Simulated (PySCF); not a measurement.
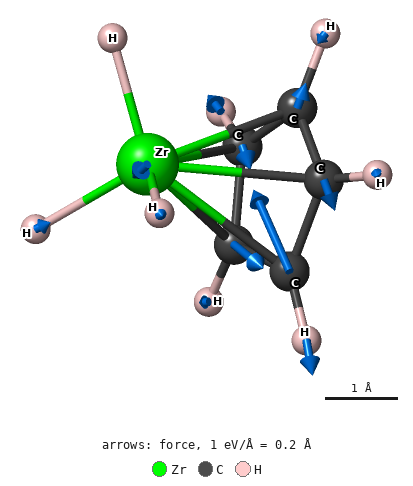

Starting geometry of C₅H₈Zr with the computed forces as blue arrows. The picture is a ball-and-stick view, seen from a free direction.

The start comes from GFN2-xTB. Its atoms were then displaced at random by about 0.03 Å.

Theory: PySCF 2.14.0, density-fitted response routines, PBE0-D3(BJ)/def2-SVP geometry optimisation, gas phase. 

**Is this structure relaxed? If not, where do the atoms go?**

It isn't relaxed: the largest force vector, on a C atom, is 7.66 eV/Å. The final displacements have little in common with the starting forces (cosine between the two patterns 0.27). Over 9 geometry steps the energy falls by 1.081 eV. The largest move after the best rigid fit is that of an H atom, 0.32 Å. Largest moves by element: H 0.32 Å, Zr 0.12 Å, C 0.10 Å. Among the contacts that change: H–Zr 2.019 → 1.863 Å, C–C 1.565 → 1.416 Å, C–Zr 2.590 → 2.468 Å, C–Zr 2.599 → 2.483 Å. Bond angles that change, for instance: Zr–C–H 131.1° → 117.7°, Zr–C–H 127.5° → 117.5°, Zr–C–H 126.9° → 118.1°. Cost: 75 s on 1 thread of Intel(R) Xeon(R) 6975P-C (shared host).
